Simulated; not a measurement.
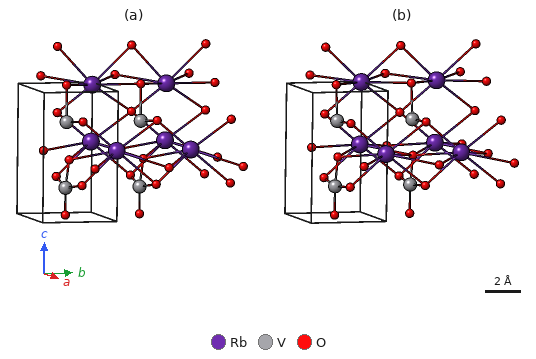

The structure of solid RbVO₂ (a generated structure, set up in P1) (coarse preliminary run) before (left) and after (right) a relaxation, at one scale.

The picture is a ball-and-stick view of the cell of the calculation, repeated 1 × 2 × 1 with one cell outlined, seen slightly off an axis.

Computed with DFT PBE, scalar-relativistic, plane waves, PAW.

Input file:
```yaml
crystal:
  lattice:
    - [-3.8366961278, -0.050192281, -0.0054708593]
    - [-0.0067898594, 0.0973839773, -4.6181304034]
    - [-0.100384562, -7.5875633533, 0.1569322748]
  atoms:
    - { symbol: Rb, position: [1.0059106601, -0.0143113947, 0.5436080978] }
    - { symbol: Rb, position: [1.0325067771, -0.0133608378, 0.9837042388] }
    - { symbol: V, position: [0.5710027685, 0.457624433, 0.7391399062], spin: 1.32 }
    - { symbol: V, position: [0.5230189203, 0.4676010839, 0.2300149894], spin: 1.32 }
    - { symbol: O, position: [0.9805157281, 0.5367191288, 0.7692322475] }
    - { symbol: O, position: [1.0183492664, 0.5187210389, 0.281650424] }
    - { symbol: O, position: [0.4089726042, 0.5098044518, 1.0120823779] }
    - { symbol: O, position: [0.4597232753, 0.5372020961, 0.4405677184] }
basis:
  ecutwfc: 420
kpoints:
  mp_grid: { grid: [6, 6, 4] }
hamiltonian:
  xc: pbe
scf:
  occupations: { method: gaussian, width: 0.2 }
  lower_state_search: "off"
output:
  forces: true
  stress: true
  eigenvalues: true
  populations: true
magnetization:
  spin_polarized: true
relax:
  adjacent_minimum: "off"
  f_tol: 0.025
  max_steps: 60
  cell: { stress_tol: 0.25 }
```

Run as
```bash
dft run input.yaml --threads 1 --pin off --max-ram 2560MiB --backend cpu --events-out ev --progress --plain --runs-dir out
```

### What changed between the two?

The run was cut off at its time limit before the relaxation converged, so the last structure is only a point on the way. After 1 geometry step the energy has fallen by 2.517 eV per cell of the calculation. The largest force component goes from 7.6 to 4.8 eV/Å. Pressure: 9.34 GPa at the start and 1.81 GPa at the end. The largest move relative to the cell is that of Rb1, 0.20 Å roughly along −c. By element the largest moves are Rb 0.20 Å, V 0.18 Å, O 0.16 Å. The drawn cell changes as follows: a 3.837 → 3.915 Å (+2.0 %), b 4.619 → 4.684 Å (+1.4 %), c 7.590 → 7.608 Å (+0.2 %), α 92.4° → 91.9°, β 88.5° → 88.8°, γ 89.8° → 90.0°; the volume changes by +3.8 %. Some distances before and after: Rb1–V3 3.053 → 3.393 Å, Rb1–Rb2 3.344 → 3.652 Å, Rb2–O5 2.597 → 2.818 Å, Rb2–V3 3.436 → 3.646 Å. Bond angles that change, for instance: Rb1–O8–Rb1 150.5° → 163.7°, Rb1–O8–Rb1 148.5° → 160.4°, V4–O6–V4 153.7° → 165.2°. The space group stays P1 (No. 1).

Timing: the PBE cell relaxation behind this (8 atoms in its input) was stopped at its time limit after 9.1 min of wall time on one thread of Arm Neoverse V1, with a peak memory of 0.81 GiB. The host was shared, so the time is rough. The program was a development build.
